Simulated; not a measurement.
# Simulated STM of V(100)-c(2x2)-Mn surface alloy, part 2 of 3

Aim: Tersoff-Hamann images and vacuum spectra of V(100)-c(2x2)-Mn surface alloy.

Plane-wave DFT, PBEsol, built-in PAW (the session's first sound run).

So far, work function, upper face (eV): step 2 (relaxation) 3.84.

## 3. Band densities for the images

This step: plane-wave DFT, PBEsol, built-in PAW; Tersoff-Hamann images.

In the Tersoff-Hamann model the current follows the density of the states between the Fermi level and the bias, at the tip's place. That density is a faint tail, so the mesh is dense, empty bands are added and converged tightly, and narrow windows give the spectrum.

Contents of input.yaml:

```yaml
crystal:
  lattice:
    - [4.2709249584, 0.0, 0.0]
    - [0.0, 4.2709249584, 0.0]
    - [0.0, 0.0, 23.34]
  atoms:
    - { symbol: V, position: [0.0, 0.0, 0.3641816624] }
    - { symbol: V, position: [0.5, 0.5, 0.3641816624] }
    - { symbol: V, position: [0.0, 0.5, 0.4288774636] }
    - { symbol: V, position: [0.5, 0.0, 0.4288774636] }
    - { symbol: V, position: [0.0, 0.0, 0.490354668] }
    - { symbol: V, position: [0.5, 0.5, 0.4875377102] }
    - { symbol: V, position: [0.0, 0.5, 0.5538925559] }
    - { symbol: V, position: [0.5, 0.0, 0.5538925559] }
    - { symbol: V, position: [0.0, 0.0, 0.6068258504] }
    - { symbol: Mn, position: [0.5, 0.5, 0.6029123305], spin: 3.5 }
magnetization:
  spin_polarized: true
kpoints:
  mp_grid: { grid: [14, 14, 1] }
hamiltonian:
  xc: pbesol
scf:
  occupations: { method: fermi_dirac, width: 0.05 }
  convergence: { dr2_threshold: 1.0e-09 }
  n_extra_bands: 22
efield:
  axis: 3
  dipole_correction: true
  ramp_position: 0.97
  ramp_width: 0.06
output:
  band_densities:
    - { e_range: [-0.2, 0] }
    - { e_range: [-0.7, 0] }
    - { e_range: [-1.5, 0] }
    - { e_range: [0, 0.2] }
    - { e_range: [0, 0.7] }
    - { e_range: [0, 1.5] }
    - { e_range: [-2.0, -1.8] }
    - { e_range: [-1.8, -1.6] }
    - { e_range: [-1.6, -1.4] }
    - { e_range: [-1.4, -1.2] }
    - { e_range: [-1.2, -1.0] }
    - { e_range: [-1.0, -0.8] }
    - { e_range: [-0.8, -0.6] }
    - { e_range: [-0.6, -0.4] }
    - { e_range: [-0.4, -0.2] }
    - { e_range: [0.2, 0.4] }
    - { e_range: [0.4, 0.6] }
    - { e_range: [0.6, 0.8] }
    - { e_range: [0.8, 1.0] }
    - { e_range: [1.0, 1.2] }
    - { e_range: [1.2, 1.4] }
    - { e_range: [1.4, 1.6] }
    - { e_range: [1.6, 1.8] }
    - { e_range: [1.8, 2.0] }
  band_residual_tolerance: 0.0001
  dos: { projected: true, e_range: [-5, 4] }
  write_potential: true
  write_density: true
  volumetric_format: npy
```

The run is started by

```sh
dft run input.yaml --threads 4 --pin off --max-ram 6144MiB --backend cpu --events-out ev --progress --plain --runs-dir out
```

Numbers of over 12 decimals in the logs are rounded to 6 here.

The log of the run:

```text
[...]
Crystal: 10 atoms, lattice volume = 425.740 Å³
Basis set: ecut = 420 eV, 8295 PW (Γ)
Bands: 88, of which v1, the nominal top of the filled ones, is band 66 counted from 1 (65 counted from 0)
Symmetry: 8 space group operations
k-points: 36 of 196
[...]
Starting moments: Σ|m| = 3.5 μB on 1 of 10 sites
[...]
SCF iter   1: F=—  HF=-29846.512290 eV  |F-HF|=—  |Δ(HF+E_count)|=         —  Δρ=6.27e-2 (↑6.27e-2 ↓4.87e-2)  dr2=2.23e2  dr2_m=3.16e0  M=1.396 μB ∫|m|=2.329 μB  β_m=0.50  ethr=3.10e-3  p=0.000 e·Å  D=8.82e-7 V/Å  ΔV_dip=-0.00 eV  dr2_dipole=5.97e0  V_vac-E_F(+/−)=9.10/9.10 eV  ⟨swp⟩=9.4  Hψ=32142  notcnv=0  defer=12
[...]
SCF iter  25: F=-29829.963126 eV  HF=-29829.963126 eV  |F-HF|=2.04e-10  |Δ(HF+E_count)|=  7.28e-11  Δρ=1.24e-7 (↑1.20e-7 ↓1.24e-7)  dr2=2.67e-10  dr2_m=1.81e-11  M=1.837 μB ∫|m|=8.181 μB  ethr=1.00e-12  p=0.009 e·Å  D=3.98e-3 V/Å  ΔV_dip=-0.09 eV  dr2_dipole=9.62e-12  V_vac-E_F(+/−)=3.83/3.93 eV  ⟨swp⟩=17.5  Hψ=29853  notcnv=0
SCF 1 converged in 25 iterations: F = -29829.963126 eV  dr2 = 2.67e-10
[...]
NSCF: frozen V_eff on 35 k-points
efield: sawtooth ramp at fractional position 0.9700 (kept from the solve that this one continues, or follows in the run), width 0.0600; the density the first Hamiltonian is built on has a dipole p = 0.009 e·Å; the dipole correction subtracts the counter field D = 3.98e-3 V/Å, which shifts the + side's vacuum level by -0.09 eV against the − side's; the planar-averaged density in the ramp window peaks in size at 3.9e-6 e/Å³
SCF converged after 25 iterations
Magnetization: 1.8368 μB (66.9184 up, 65.0816 down)
Absolute magnetization: 8.2318 μB (∫|ρ↑−ρ↓|, with the PAW one-centre terms)
[...]
Per-site moments (μB) at R_I (Å): [(1.325688, 1.078851), (-1.336121, 1.078851), (0.000791819, 1.046378), (0.000791819, 1.046378), (-0.300710, 1.061262), (0.265531, 1.046378), (-0.432340, 0.999342), (-0.432340, 0.999342), (0.607076, 1.017678), (2.078321, 0.999342)]
Free energy (F): -29829.963126 eV
[...]
Internal energy: -29829.875753 eV  (E = F + TS)
E sigma→0 (E₀):  -29829.919440 eV
Entropy (-TS):   -0.087373 eV (-8.737 meV/atom)
Fermi energy:    2.704408 eV
Dipole field:    D = 0.003978 V/Å  (p = 0.009360 e·Å, saw-weighted, corrected)
Work function:   Φ+ = 3.8323 eV   Φ− = 3.9251 eV
[...]
--- Band table (eV; the first three rows and the last of 72) ---
  k-point 0 ↑: bands = [... 62 lower, 2.3178, 2.5985, 2.5985, 2.6897, 3.0547, 3.0547, 3.1492, 3.2083, ... 18 higher]
  k-point 1 ↑: bands = [... 62 lower, 2.2837, 2.5739, 2.6187, 2.6749, 2.9403, 2.9812, 3.0868, 3.1268, ... 18 higher]
  k-point 2 ↑: bands = [... 62 lower, 2.2805, 2.4986, 2.5596, 2.6577, 2.7480, 2.8958, 3.0742, 3.1018, ... 18 higher]
  k-point 35 ↓: bands = [... 62 lower, 2.3572, 2.3572, 2.6415, 2.6964, 3.0858, 3.0979, 3.0979, 3.6714, ... 18 higher]
--- Band densities, each state counted as filled ---
  window                                       electrons  max residual (eV)  cut levels
  e_range: [-0.2, 0]                 1.270408 + 1.163265             2.3e-6           0
  e_range: [-0.7, 0]                 5.260204 + 5.214286             3.1e-6           0
  e_range: [-1.5, 0]               12.341837 + 12.418367             3.2e-6           0
  e_range: [0, 0.2]                  1.000000 + 0.816327             4.5e-6           0
  e_range: [0, 0.7]                  5.423469 + 5.158163             4.5e-5           0
  e_range: [0, 1.5]                10.091837 + 10.688776             4.7e-5           0
  e_range: [-2, -1.8]                1.857143 + 1.311224             3.1e-6           0
  e_range: [-1.8, -1.6]              1.280612 + 0.862245             3.0e-6           0
  e_range: [-1.6, -1.4]              1.382653 + 1.632653             3.2e-6           0
  e_range: [-1.4, -1.2]              1.500000 + 1.948980             3.0e-6           0
  e_range: [-1.2, -1]                2.035714 + 1.974490             3.2e-6           0
  e_range: [-1, -0.8]                1.892857 + 1.943878             2.8e-6           0
  e_range: [-0.8, -0.6]              1.892857 + 1.668367             3.1e-6           0
  e_range: [-0.6, -0.4]              1.714286 + 1.841837             3.1e-6           0
  e_range: [-0.4, -0.2]              1.285714 + 1.336735             2.4e-6           0
  e_range: [0.2, 0.4]                1.846939 + 1.510204             8.2e-6           0
  e_range: [0.4, 0.6]                1.790816 + 2.178571             4.5e-5           0
  e_range: [0.6, 0.8]                1.520408 + 1.540816             4.4e-5           0
  e_range: [0.8, 1]                  1.321429 + 1.387755             4.7e-5           0
  e_range: [1, 1.2]                  1.035714 + 1.224490             4.7e-5           0
  e_range: [1.2, 1.4]                1.086735 + 1.178571             3.4e-5           0
  e_range: [1.4, 1.6]                0.903061 + 1.709184             3.4e-5           0
  e_range: [1.6, 1.8]                1.709184 + 1.938776             4.3e-5           0
  e_range: [1.8, 2]                  2.045918 + 2.178571             8.4e-6           0
```

Elapsed: 86 s, on 4 threads of AMD EPYC 9R45 (Zen 5), shared host; peak memory 3.1 GiB.

The column dr2 measures how far the density is from self-consistency, as an energy; F and HF (Harris–Foulkes) agree once it is small.

This step gave:

```
energy at zero smearing        : -29829.9194 eV
total moment                   : 1.837 μB
work function, upper face      : 3.832 eV
work function, lower face      : 3.925 eV
dipole along the normal        : 0.009360 e·Å
decay constant at -0.2 V       : 1.038 Å⁻¹
decay constant at -0.7 V       : 1.093 Å⁻¹
decay constant at -1.5 V       : 1.108 Å⁻¹
decay constant at +0.2 V       : 0.9812 Å⁻¹
decay constant at +0.7 V       : 0.9578 Å⁻¹
decay constant at +1.5 V       : 0.9215 Å⁻¹
step between the vacuum levels : -0.09284 eV
```

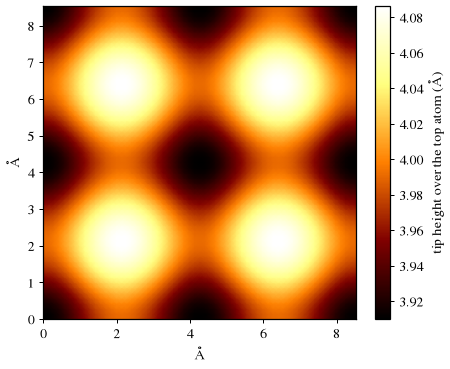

Tip height over the top atom over a1 and a2. Constant current at the density 1.210e-04 e/Å^3, sample bias +0.7 V. The cell is repeated, with its origin at the lower left corner.

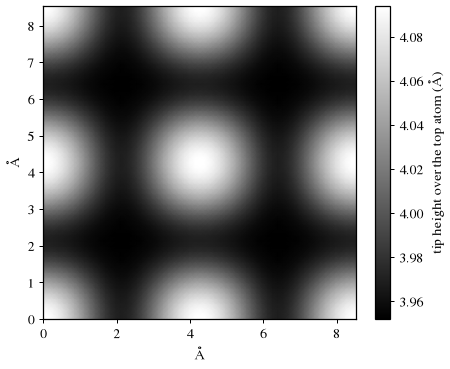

Tip height over the top atom over a1 and a2. Constant current at the density 3.301e-04 e/Å^3, sample bias +1.5 V, tip polarisation 0.4 along the up spin. The cell is repeated, with its origin at the lower left corner.

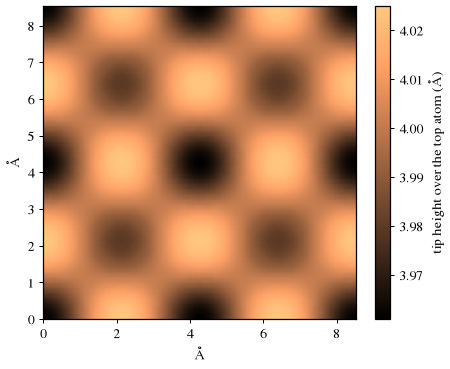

Tip height over the top atom over a1 and a2. Constant current at the density 1.122e-05 e/Å^3, sample bias -0.2 V. The cell is repeated, with its origin at the lower left corner.

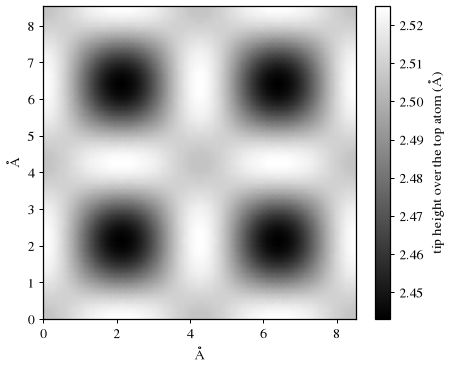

Tip height over the top atom over a1 and a2. Constant current at the density 9.893e-04 e/Å^3, sample bias -0.7 V. The cell is repeated, with its origin at the lower left corner.

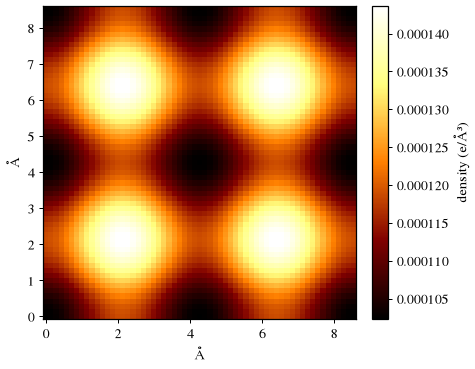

Density over a1 and a2. Constant height 4 Å over the top atom, sample bias +0.7 V. The cell is repeated, with its origin at the lower left corner.

Table of local density of states 4 A over the top atom by energy, zero at the Fermi level; values in e/(Å³ eV):

```
energy (eV)  mean over the cell  over Mn (atom 10)  over V (atom 9)
      -1.90              1.1e-5             9.0e-6           1.2e-5
      -1.70              8.4e-6             1.1e-5           6.1e-6
      -1.50              1.2e-5             1.5e-5           7.5e-6
      -1.30              1.3e-5             1.5e-5           8.1e-6
      -1.10              2.1e-5             2.0e-5           1.9e-5
      -0.90              4.2e-5             4.1e-5           4.0e-5
      -0.70              6.9e-5             6.6e-5           7.2e-5
      -0.50              5.7e-5             5.3e-5           5.6e-5
      -0.30              4.9e-5             4.7e-5           4.6e-5
      -0.10              5.6e-5             5.4e-5           5.2e-5
       0.10              7.5e-5             8.9e-5           6.5e-5
       0.30              1.4e-4             1.8e-4           8.9e-5
       0.50              3.1e-4             3.4e-4           2.9e-4
       0.70              2.2e-4             2.4e-4           2.2e-4
       0.90              2.4e-4             2.1e-4           3.0e-4
       1.10              2.4e-4             2.1e-4           3.0e-4
       1.30              3.1e-4             1.8e-4           5.0e-4
       1.50              2.3e-4             2.2e-4           2.8e-4
       1.70              2.2e-4             1.5e-4           3.5e-4
       1.90              3.6e-4             2.9e-4           5.3e-4
```

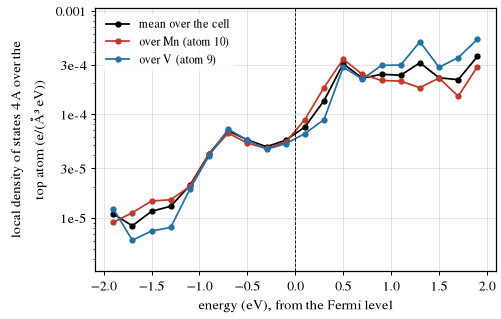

Local density of states 4 A over the top atom, plotted against energy.

Spin polarisation of the vacuum states at 4 A against energy, zero at the Fermi level:

```
energy (eV)  mean over the cell  over Mn (atom 10)  over V (atom 9)
      -1.90               0.292              0.397            0.204
      -1.70               0.530              0.696            0.481
      -1.50               0.624              0.789            0.640
      -1.30               0.599              0.848            0.452
      -1.10               0.747              0.826            0.768
      -0.90               0.641              0.685            0.690
      -0.70               0.725              0.732            0.780
      -0.50              0.0631              0.163           0.0819
      -0.30              -0.310             -0.112           -0.512
      -0.10               0.161              0.333           0.0618
       0.10               0.427              0.553            0.364
       0.30               0.160              0.396           -0.247
       0.50              -0.558             -0.433           -0.683
       0.70              -0.124            -0.0325           -0.147
       0.90               0.273              0.133            0.425
       1.10               0.294            -0.0191            0.553
       1.30              0.0958             -0.371            0.284
       1.50              -0.615             -0.800           -0.506
       1.70              -0.555             -0.713           -0.449
       1.90              -0.482             -0.614           -0.350
```

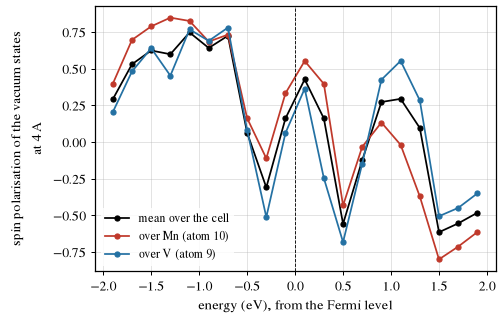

Spin polarisation of the vacuum states at 4 A, plotted against energy.

States from -1.5 to 0 eV. Planar mean of the window's density against height over the top atom:

```
height over the top atom (Å)  planar mean of the window's density (e/Å³)
                        1.50                                      0.0133
                        1.75                                     0.00810
                        2.00                                     0.00484
                        2.25                                     0.00286
                        2.50                                     0.00167
                        2.75                                      9.7e-4
                        3.00                                      5.6e-4
                        3.25                                      3.3e-4
                        3.50                                      1.9e-4
                        3.75                                      1.1e-4
                        4.00                                      6.3e-5
                        4.25                                      3.6e-5
                        4.50                                      2.1e-5
                        4.75                                      1.2e-5
                        5.00                                      6.7e-6
                        5.25                                      3.8e-6
                        5.50                                      2.2e-6
                        5.75                                      1.2e-6
                        6.00                                      7.1e-7
                        6.25                                      4.0e-7
                        6.50                                      2.3e-7
                        6.75                                      1.3e-7
                        7.00                                      7.5e-8
                        7.25                                      4.3e-8
```

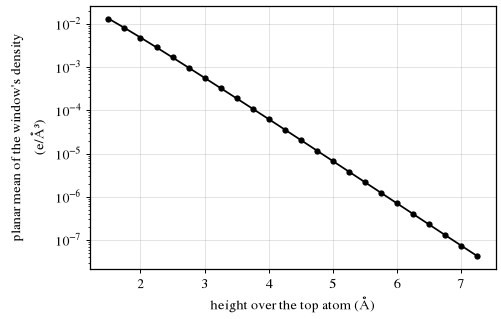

Planar mean of the window's density against height over the top atom.

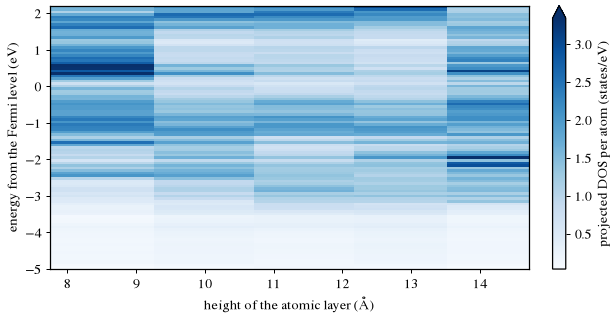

Projected DOS per atom over height of the atomic layer and energy from the Fermi level. Layers: V2 V2 V2 V2 MnV from below.

Site moment by atom:

```
atom  site moment (μB)
  V1              1.33
  V2             -1.34
  V3              0.00
  V4              0.00
  V5             -0.30
  V6              0.27
  V7             -0.43
  V8             -0.43
  V9              0.61
Mn10              2.08
```

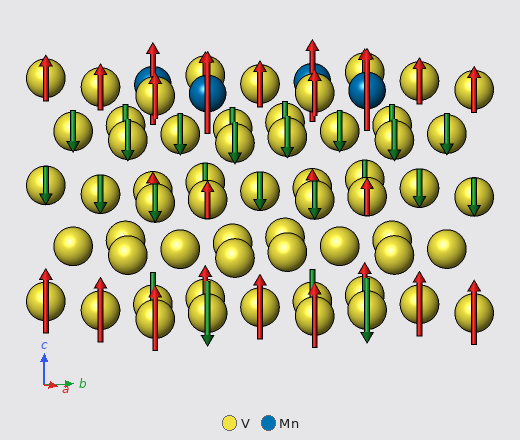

Site moment as arrows, the longest 2.08 μB. Up and down stand for the sign. Arrows give size and sign along the axis of quantisation, drawn up and down the page. Each arrow also spans its atom, so small moments look longer than they are. The two directions have two colours. 2×2×1 cells are drawn. Some periodic images of atoms are drawn too.

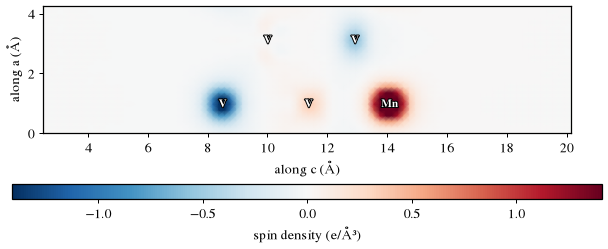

Spin density in the ca plane at fractional y = 0.500, with atoms of V and Mn within 0.2 Å of it. The map starts off the cell's origin, so that atoms lie inside it. The far vacuum is left out of the map.

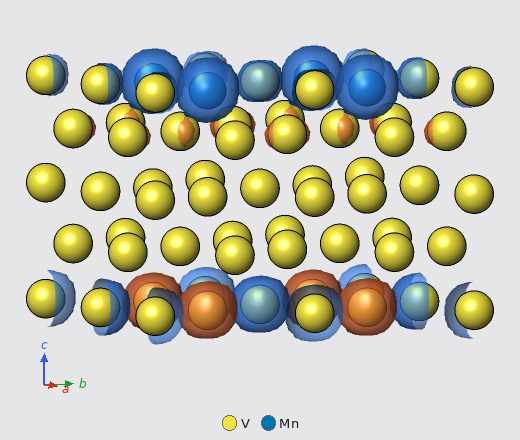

Surfaces of spin density = ±0.21 e/Å³, which hold about 50 % of the integral of its size. The two colours are the two signs. 2×2×1 cells are drawn.

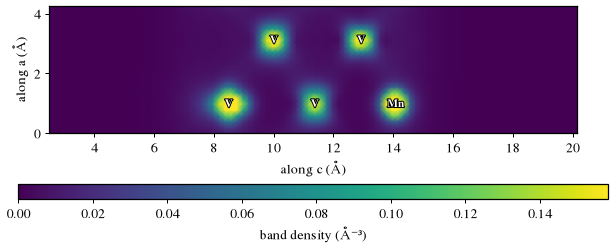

Band density in the ca plane at fractional y = 0.500, with atoms of V and Mn within 0.2 Å of it. The map starts off the cell's origin, so that atoms lie inside it. The far vacuum is left out of the map.

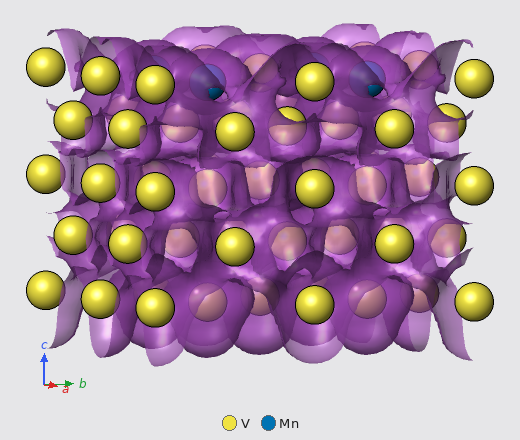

Surface of band density = 0.01 Å⁻³, which holds about 70 % of the integral of its size. 2×2×1 cells are drawn.

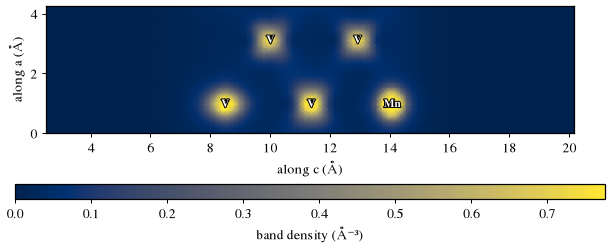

Band density in the ca plane at fractional y = 0.500, with atoms of V and Mn within 0.2 Å of it. The map starts off the cell's origin, so that atoms lie inside it. The far vacuum is left out of the map.

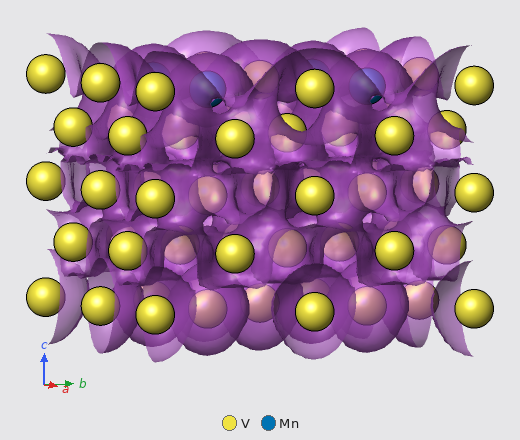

Surface of band density = 0.045 Å⁻³, which holds about 70 % of the integral of its size. 2×2×1 cells are drawn.

By hand: a state at energy E under a flat barrier decays with κ = 0.512 √(barrier in eV) Å⁻¹. For the window at +0.2 V the mean barrier is 3.83 − (+0.10) = 3.73 eV, so κ = 0.99 Å⁻¹ for states at the zone centre; the fit gives 0.98 Å⁻¹. The two agree.

Over the biases and setpoints the corrugation runs from 0.040 to 0.40 Å.

[end of part 2 of 3]

[Logs are printed without paths, hosts, clocks, repeated set-up lines and the standing remarks that a program may print on its own settings, such as how far it seeks lower states.]

[Hosts, paths, dates, database ids (printed as entryN), source tags and the programs' standing remarks are cut or masked in the printed files.]
